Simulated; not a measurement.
## Band-structure calculation, with input and output: Cd4Se3S

The run: band-structure calculation of Cd4Se3S (8 atoms in the cell). Method and program: DFT PBE, scalar-relativistic, plane waves, PAW, no spin polarisation.

The structure was made by a generator, so it may or may not be a known phase.

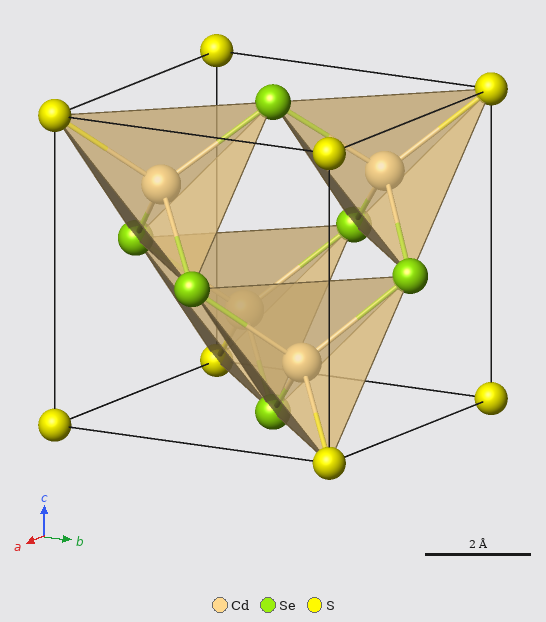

*The structure as given in the input (polyhedral view of the cell of the calculation, seen at an oblique angle; polyhedra are completed across the faces of the cell).*

Input:
```yaml
crystal:
  lattice:
    - [6.1279354242, 0.0, 0.0]
    - [0.0, 6.1279354242, 0.0]
    - [0.0, 0.0, 6.1279354242]
  atoms:
    - { symbol: Cd, position: [0.7560955804, 0.7560955804, 0.2439044196] }
    - { symbol: Cd, position: [0.7560955804, 0.2439044196, 0.7560955804] }
    - { symbol: Cd, position: [0.2439044196, 0.7560955804, 0.7560955804] }
    - { symbol: Cd, position: [0.2439044196, 0.2439044196, 0.2439044196] }
    - { symbol: Se, position: [0.0, 0.5, 0.5] }
    - { symbol: Se, position: [0.5, 0.0, 0.5] }
    - { symbol: Se, position: [0.5, 0.5, 0.0] }
    - { symbol: S, position: [0.0, 0.0, 0.0] }
basis:
  ecutwfc: 420
kpoints:
  mp_grid: { grid: [6, 6, 6] }
  band_path:
    path:
      - [[0.0, 0.0, 0.0], [0.0, 0.5, 0.0], [0.5, 0.5, 0.0], [0.0, 0.0, 0.0], [0.5, 0.5, 0.5], [0.0, 0.5, 0.0]]
      - [[0.5, 0.5, 0.5], [0.5, 0.5, 0.0]]
    npoints: 14
hamiltonian:
  xc: pbe
scf:
  occupations: { method: gaussian, width: 0.02 }
  n_extra_bands: 20
output:
  forces: true
  stress: true
  eigenvalues: true
  populations: true
  dos: { projected: true, de: 0.02, nscf_kmesh: { grid: [9, 9, 9] } }
  bader: true
  write_density: true
  write_potential: true
  elf: true
  volumetric_format: npy
```

Run as:
```bash
dft run input.yaml --threads 1 --pin off --max-ram 2560MiB --backend cpu --events-out ev --progress --plain --runs-dir out
```

The program's output:
```
scf.n_extra_bands = 20 over 67 filled bands (N_el = 134.0): the run solves 87 bands
Engine: dft, x86_64-unknown-linux-gnu
Pseudopotentials: kind: paw
Pseudopotential: Cd, paw, valence charge 20, recommended cutoff 420 eV (normal), Cd.paw
Pseudopotential: Se, paw, valence charge 16, recommended cutoff 420 eV (normal), Se.paw
Pseudopotential: S, paw, valence charge 6, recommended cutoff 420 eV (normal), S.paw
Functional definition: PBE
  parameter kappa = 0.804
  parameter beta = 0.06672455060314922
  exchange = pbe_x(kappa = kappa, mu = beta*pi^2/3)
  correlation = pbe_c(beta = beta)
Crystal: 8 atoms, lattice volume = 230.114 Å³
Basis set: ecut = 420 eV, 4457 PW (Γ), exchange–correlation on 90×90×90 points (8 copies of the dense FFT grid, shifted against one another)
Bands: 87, of which v1, the nominal top of the filled ones, is band 67 counted from 1 (66 counted from 0)
Symmetry: 24 space group operations
Space group: P-43m (ITA 215), of the structure as read, at distance tolerance 6.1e-5 Å
k-points: 20 of 216 (time reversal used)
Non-local potential: Cd, projectors of the file, l = 0: 3, l = 1: 2, l = 2: 2, l = 3: 1
Non-local potential: Se, projectors of the file, l = 0: 2, l = 1: 2, l = 2: 3, l = 3: 1
Non-local potential: S, projectors of the file, l = 0: 2, l = 1: 2, l = 2: 2
PAW form: soft (Blöchl's): semilocal exchange-correlation on the pseudo side does not see the compensation charge
PAW one-centre angular grid: Cd, 590 points (default); XC on 64 Gauss nodes
PAW one-centre angular grid: Se, 590 points (default); XC on 64 Gauss nodes
PAW one-centre angular grid: S, 110 points (default); XC on 64 Gauss nodes
Initial density: superposition of atomic densities (neutral atoms: chi_scale 0, normalization atom), corrected by the library's trained network
Initial wavefunctions: pseudopotential atomic-orbital guess
Functional: x = pbe(κ = 0.804, μ = 0.2195149727645171), c = pbe(β = 0.06672455060314922)
SCF iter   1: F=—  HF=-50332.182489 eV  |F-HF|=—  |Δ(HF+E_count)|=         —  Δρ=9.88e-4  dr2=4.71e-3  ethr=1.77e-3  ⟨swp⟩=6.0  Hψ=6497  notcnv=0  defer=40
preconditioner: auto → Resta (q_TF=auto, 2.493 Å⁻¹)  ε∞=3.7  [insulator: Δε(μ)=0.586 eV  Ē_g=12.724 eV  σ=0.020 eV  W_gap=1.00  n_scr=56 (ndim 8)  ℏωp=20.8 eV  f_vac=0.202  D(μ)=0.00/eV (n_scr^D=0)  ε∞_Penn≈3.7]
SCF iter   2: F=—  HF=-50332.183965 eV  |F-HF|=—  |Δ(HF+E_count)|=   1.48e-3  Δρ=5.03e-4  dr2=1.09e-3  ethr=3.51e-6  ⟨swp⟩=2.0  Hψ=2823  notcnv=0  defer=281
SCF iter   3: F=—  HF=-50332.184077 eV  |F-HF|=—  |Δ(HF+E_count)|=   1.12e-4  Δρ=1.92e-4  dr2=9.26e-5  ethr=8.14e-7  ⟨swp⟩=2.0  Hψ=2523  notcnv=0  defer=281
SCF iter   4: F=—  HF=-50332.184186 eV  |F-HF|=—  |Δ(HF+E_count)|=   1.09e-4  Δρ=9.45e-5  dr2=2.57e-5  ethr=6.91e-8  ⟨swp⟩=2.0  Hψ=2186  notcnv=0  defer=281
SCF iter   5: F=—  HF=-50332.184239 eV  |F-HF|=—  |Δ(HF+E_count)|=   5.26e-5  Δρ=3.42e-5  dr2=3.32e-6  ethr=1.92e-8  ⟨swp⟩=2.0  Hψ=2176  notcnv=0  defer=281
SCF iter   6: F=—  HF=-50332.184241 eV  |F-HF|=—  |Δ(HF+E_count)|=   1.89e-6  Δρ=1.04e-5  dr2=2.07e-7  ethr=2.48e-9  ⟨swp⟩=2.0  Hψ=2176  notcnv=0  defer=281
SCF iter   7: F=-50332.184241 eV  HF=-50332.184241 eV  |F-HF|=2.81e-8  |Δ(HF+E_count)|=   4.15e-7  Δρ=5.49e-6  dr2=5.65e-8  ethr=7.46e-11  ⟨swp⟩=13.8  Hψ=12701  notcnv=0
SCF 1 converged in 7 iterations: F = -50332.184241 eV  dr2 = 5.65e-8
  greatest PAW one-centre occupation: 1.000 electrons in one spin orbital (limit 2), on the Cd atom at site 2 (counted from 0), in its partial waves of l = 0
```

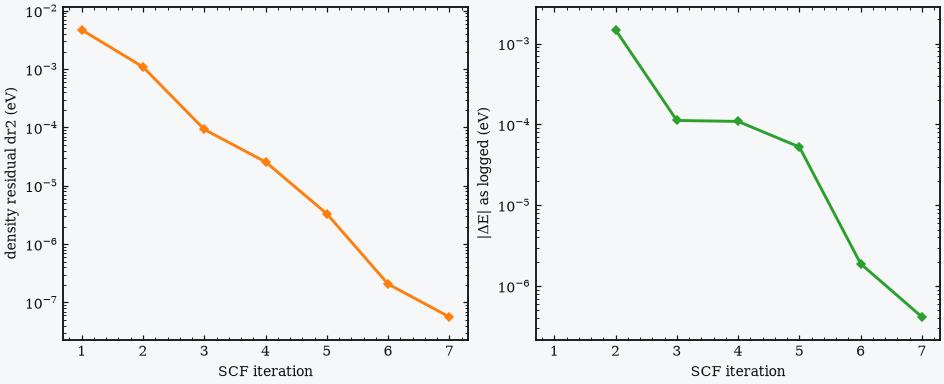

*Convergence of the self-consistent field: density residual dr2 and size of the energy change against the SCF iteration.*

The residual falls at every step.

```
NSCF: frozen V_eff on 86 k-points
NSCF: frozen V_eff on 35 k-points
SCF converged after 7 iterations
Free energy (F): -50332.184241 eV
Harris-Foulkes:  -50332.184241 eV  (|F-HF|=2.81e-8)
Internal energy: -50332.184241 eV  (E = F + TS)
E sigma→0 (E₀):  -50332.184241 eV
Fermi energy:    6.929036 eV
--- Per-component energies (eV) ---
  E_band       = -3259.164061
  E_kinetic    = 2479.104210
  E_local      = -23762.578600  (includes V_loc(G=0)·N_el)
  E_nonlocal   = -1624.326714
  E_hartree    = 11212.522606
  E_xc         = -1114.938387
  E_vxc        = -1266.031285  (∫ρ·V_xc dr)
  E_paw        = -22668.517317  (= ΣΔE_a)
  E_vpaw       = -1510.413403  (= ΣTr[D̂ρ^β])
  E_aug_tail   = -0.001740  (compensation charges beyond the density's cutoff)
  E_ewald      = -14853.448299
  E_smearing   = -0.000000  (= −TS)
  E_closure    = -0.000000  (closes the sum)
  Σ components = -50332.184241   (vs F -50332.184241, Δ=0.00e0)
--- Forces (eV/Å), atoms counted from 1 ---
  atom   1  Cd    -0.00083940    -0.00083940     0.00083940
  atom   2  Cd    -0.00083940     0.00083940    -0.00083940
  atom   3  Cd     0.00083940    -0.00083940    -0.00083940
  atom   4  Cd     0.00083940     0.00083940     0.00083940
  atom   5  Se    -0.00000000     0.00000000    -0.00000000
  atom   6  Se    -0.00000000    -0.00000000     0.00000000
  atom   7  Se    -0.00000000     0.00000000    -0.00000000
  atom   8  S     -0.00000000     0.00000000     0.00000000
  max |Σ_I F_I| component: 8.21e-17 eV/Å
--- Stress (GPa, compression-positive) ---
        0.000500      -0.000000       0.000000
       -0.000000       0.000500      -0.000000
        0.000000      -0.000000       0.000500
  P = ⅓ Tr σ = 0.0005 GPa (0.005 kbar)
--- Band table (eV; the first three rows and the last of 20) ---
  k-point 0: bands = ["-94.8452", "-94.8452", "-94.8452", "-94.8452", "-55.9199", "-55.9199", "-55.9198", "-55.9198", "-55.9198", "-55.9197", "-55.9197", "-55.9197", "-55.9039", "-55.9037", "-55.9037", "-55.9037", "-39.8617", "-39.8617", "-39.8617", "-39.8586", "-39.8586", "-39.8586", "-39.8507", "-39.8507", "-39.8507", "-39.8506", "-39.8506", "-39.8506", "-39.8444", "-39.8443", "-39.8443", "-5.6310", "-5.1931", "-5.1931", "-5.1542", "-1.1000", "-1.1000", "-1.1000", "-0.9222", "-0.9222", "-0.9222", "-0.8676", "-0.8676", "-0.8676", "-0.8491", "-0.8491", "-0.8491", "-0.7599", "-0.7599", "-0.7038", "-0.7038", "-0.7038", "-0.4460", "-0.4460", "-0.3837", "2.7990", "2.7990", "2.7990", "4.8427", "4.8427", "4.8427", "5.0112", "5.0112", "5.0112", "6.6281", "6.6281", "6.6281", "7.2292", "9.8477", "9.8477", "10.1537", "10.4518", "10.4518", "10.4518", "12.7040", "12.7040", "12.7040", "15.3702", "15.3702", "15.3702", "16.5263", "16.5822", "16.5822", "16.5822", "16.8150", "16.8150", "16.8150"]
  k-point 1: bands = ["-94.8452", "-94.8452", "-94.8452", "-94.8452", "-55.9199", "-55.9199", "-55.9198", "-55.9198", "-55.9198", "-55.9197", "-55.9197", "-55.9197", "-55.9039", "-55.9037", "-55.9037", "-55.9037", "-39.8617", "-39.8617", "-39.8617", "-39.8586", "-39.8586", "-39.8586", "-39.8507", "-39.8507", "-39.8507", "-39.8506", "-39.8506", "-39.8506", "-39.8444", "-39.8443", "-39.8443", "-5.6011", "-5.2169", "-5.1934", "-5.1602", "-1.0860", "-1.0860", "-1.0820", "-0.9241", "-0.9241", "-0.9178", "-0.8885", "-0.8789", "-0.8789", "-0.8653", "-0.8427", "-0.8427", "-0.7646", "-0.7562", "-0.7111", "-0.7111", "-0.7075", "-0.5076", "-0.4121", "-0.3700", "2.8210", "2.8210", "2.9924", "4.7648", "4.8047", "4.8047", "4.9149", "5.0529", "5.0529", "5.9127", "6.4885", "6.4885", "8.0004", "9.9850", "10.1845", "10.4085", "10.4860", "10.6764", "10.6764", "12.3555", "12.9091", "12.9091", "14.9770", "15.1309", "15.1309", "15.7483", "15.8100", "16.1854", "16.1854", "16.6224", "16.7591", "16.7591"]
  k-point 2: bands = ["-94.8452", "-94.8452", "-94.8452", "-94.8452", "-55.9199", "-55.9199", "-55.9198", "-55.9198", "-55.9198", "-55.9198", "-55.9197", "-55.9197", "-55.9039", "-55.9037", "-55.9037", "-55.9037", "-39.8617", "-39.8617", "-39.8617", "-39.8586", "-39.8586", "-39.8586", "-39.8507", "-39.8507", "-39.8507", "-39.8506", "-39.8506", "-39.8506", "-39.8444", "-39.8444", "-39.8443", "-5.5193", "-5.2942", "-5.1938", "-5.1643", "-1.0467", "-1.0467", "-1.0267", "-0.9317", "-0.9317", "-0.9235", "-0.9194", "-0.9194", "-0.9163", "-0.8894", "-0.8136", "-0.8136", "-0.7755", "-0.7464", "-0.7316", "-0.7316", "-0.7174", "-0.6592", "-0.3506", "-0.3225", "2.8694", "2.8694", "3.4958", "4.6037", "4.6514", "4.6514", "4.7378", "5.0571", "5.2903", "5.2903", "6.1421", "6.1421", "8.9923", "10.1671", "10.5704", "11.0627", "11.1804", "11.1852", "11.1852", "11.6718", "13.4636", "13.4636", "14.0600", "14.2171", "14.6004", "14.6004", "14.6815", "15.2578", "15.2578", "15.3597", "16.8420", "16.8420"]
  k-point 19: bands = ["-94.8452", "-94.8452", "-94.8452", "-94.8452", "-55.9199", "-55.9199", "-55.9199", "-55.9197", "-55.9197", "-55.9197", "-55.9197", "-55.9197", "-55.9039", "-55.9037", "-55.9037", "-55.9037", "-39.8618", "-39.8617", "-39.8617", "-39.8586", "-39.8586", "-39.8586", "-39.8507", "-39.8507", "-39.8507", "-39.8506", "-39.8506", "-39.8506", "-39.8444", "-39.8444", "-39.8444", "-5.3021", "-5.3021", "-5.3021", "-5.2454", "-1.0227", "-1.0227", "-1.0227", "-1.0142", "-1.0142", "-1.0142", "-0.9972", "-0.9972", "-0.7396", "-0.7396", "-0.7370", "-0.7370", "-0.7370", "-0.7334", "-0.7334", "-0.7334", "-0.5036", "-0.5036", "-0.5036", "-0.4282", "2.4795", "2.4795", "2.4795", "2.6866", "5.7254", "5.7254", "5.7254", "6.0284", "6.0284", "6.0284", "6.1176", "6.1176", "8.9411", "9.1293", "9.1293", "9.1293", "13.0294", "13.0294", "13.2336", "13.2336", "13.2336", "13.2378", "13.2378", "13.2378", "13.7150", "13.7150", "13.7150", "14.3479", "16.6601", "16.6601", "16.6601", "16.8508"]
--- Löwdin populations: 8 sites ---
  site symbol       q [e]
     0     Cd     18.7767
     1     Cd     18.7767
     2     Cd     18.7767
     3     Cd     18.7767
     4     Se     17.0280
     5     Se     17.0280
     6     Se     17.0280
     7      S      7.0589
  spilling = 0.005600 (of n_electrons = 134.000000)
--- Bader charges: 8 sites ---
  site symbol  charge [e]  shift [e]
     0     Cd      0.7562     0.0024
     1     Cd      0.7562     0.0024
     2     Cd      0.7562     0.0024
     3     Cd      0.7562     0.0024
     4     Se     -0.7253     0.0022
     5     Se     -0.7253     0.0022
     6     Se     -0.7253     0.0022
     7      S     -0.8490     0.0030
  estimated error of the sums over rays = 3.3e-4 e
```

File bader_charges.tsv:
```
# site	symbol	x_ang	y_ang	z_ang	partial_charge_e	electrons	volume_ang3	relative_density_drop	shared_charge_e	partial_wave_shift_e
# quadrature_error_electrons = 3.3e-4
0	Cd	4.6333	4.6333	1.4946	0.75623	47.24377	23.45	-	0.75623	0.00243
1	Cd	4.6333	1.4946	4.6333	0.75623	47.24377	23.45	-	0.75623	0.00243
2	Cd	1.4946	4.6333	4.6333	0.75622	47.24378	23.45	-	0.75622	0.00243
3	Cd	1.4946	1.4946	1.4946	0.75623	47.24377	23.45	-	0.75623	0.00243
4	Se	0.0000	3.0640	3.0640	-0.72529	34.72529	35.12	-	-0.72529	0.00224
5	Se	3.0640	0.0000	3.0640	-0.72529	34.72529	35.12	-	-0.72529	0.00224
6	Se	3.0640	3.0640	0.0000	-0.72529	34.72529	35.12	-	-0.72529	0.00224
7	S	0.0000	0.0000	0.0000	-0.84903	16.84903	30.97	-	-0.84903	0.00301
```

File populations.tsv:
```
# site	symbol	l	j	q
# orbitals = lowdin
# n_electrons = 134.000000
# spilling = 0.005600
0	Cd	0_4S	-	1.997101
0	Cd	0_5S	-	0.796950
0	Cd	1_4P	-	5.999232
0	Cd	2_4D	-	9.983397
1	Cd	0_4S	-	1.997101
1	Cd	0_5S	-	0.796950
1	Cd	1_4P	-	5.999232
1	Cd	2_4D	-	9.983397
2	Cd	0_4S	-	1.997101
2	Cd	0_5S	-	0.796950
2	Cd	1_4P	-	5.999232
2	Cd	2_4D	-	9.983397
3	Cd	0_4S	-	1.997101
3	Cd	0_5S	-	0.796950
3	Cd	1_4P	-	5.999232
3	Cd	2_4D	-	9.983397
4	Se	0_4S	-	1.909629
4	Se	1_4P	-	5.118453
4	Se	2_3D	-	9.999911
5	Se	0_4S	-	1.909629
5	Se	1_4P	-	5.118453
5	Se	2_3D	-	9.999911
6	Se	0_4S	-	1.909629
6	Se	1_4P	-	5.118453
6	Se	2_3D	-	9.999911
7	S	0_3S	-	1.891765
7	S	1_3P	-	5.167090
```

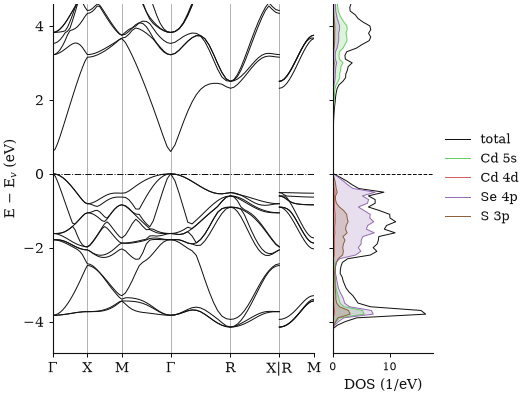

*Band structure along Γ–X–M–Γ–R–X|R–M and density of states (projected on Löwdin-orthogonalised atomic shells), with energies from the valence-band top.*

There is a gap of 0.60 eV on this path, direct, at Γ.

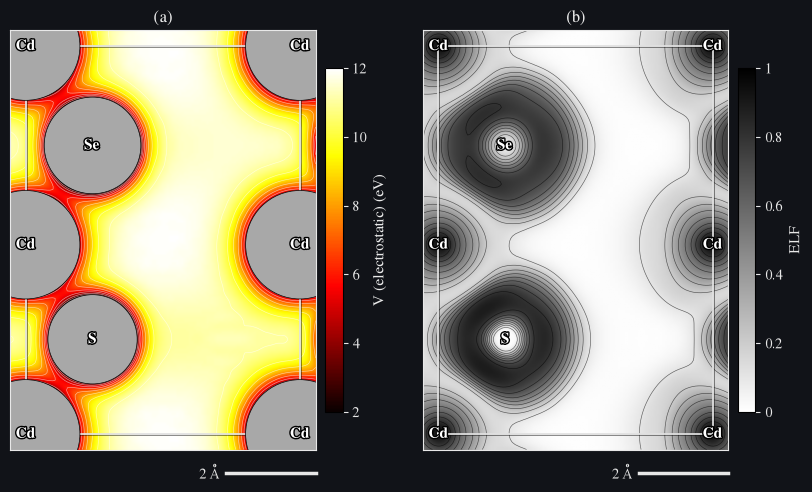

*(a) electrostatic potential (local pseudopotential plus Hartree) felt by an electron; (b) ELF on the (110) plane of the conventional cell. Grey discs, where drawn, cover atomic cores.*

Cd–S (2.59 Å): the ELF peaks at about 0.90 in the valence shell of S, 0.8 Å from its nucleus, and drops to about 0.15 between the two atoms. Cd–Se (2.68 Å): the ELF peaks at about 0.80 in the valence shell of Se, 0.9 Å from its nucleus, and drops to about 0.15 between the two atoms. The strong features right at Cd lie inside the PAW spheres (semicore, d or f shells) and say nothing about bonding. Outside the cores the potential energy rises away from the atoms and is highest about 2.5 Å from the nearest atoms; outside the discs it spans about 10 eV, and its zero is arbitrary. In a PAW calculation such maps are meaningful between the atoms, not at the nuclei.

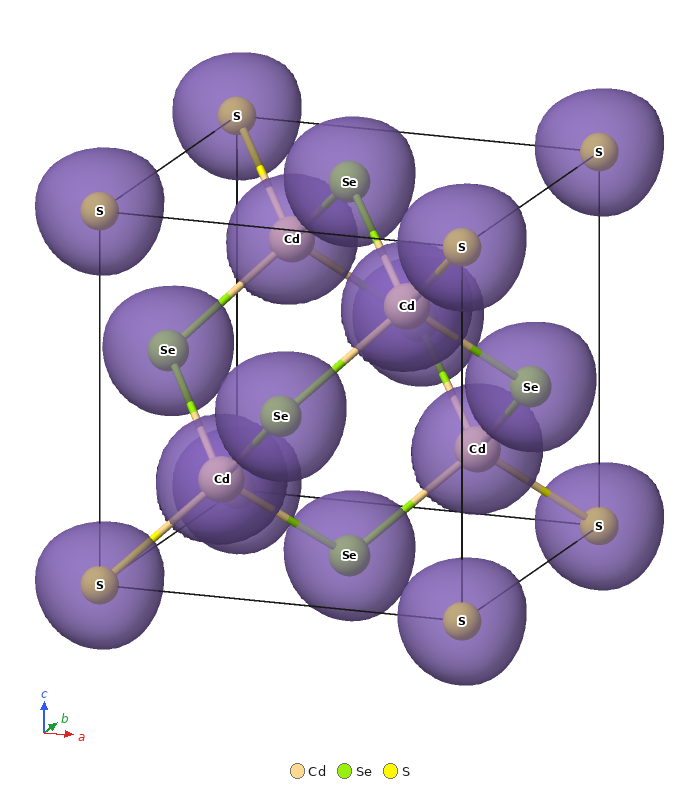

*Isosurface of the valence pseudo-density at 0.5 e/Å³ (purple), seen slightly off an axis. Sticks mark near contacts. The outline is the cell set on symmetry axes.*

At this value the density breaks into separate islands; it holds about 85 % of the electrons treated as valence (semicore included). It is pinched off along the Cd–S (2.59 Å) and Cd–Se (2.68 Å) contacts. On the grid the lowest density along these lines, outside the cores, is 0.37 e/Å³ (Cd–S, 2.59 Å) and 0.35 e/Å³ (Cd–Se, 2.68 Å).

Results in brief:

- outcome: converged
- space group (tolerance 0.01 Å): P-43m (215)
- electrons treated: 134
- free energy: −50332.1842 eV
- Fermi energy: 6.929 eV
- gap on the k-point mesh: 0.60 eV
- gap on the band path: 0.60 eV
- pressure: 0.00 GPa
- largest force (length of the vector): 0.001 eV/Å
- hardware: 1 thread of AMD EPYC (Zen 3), 128 GiB of memory available, shared host
- wall time: 7.2 min
- peak memory: 1.2 GiB
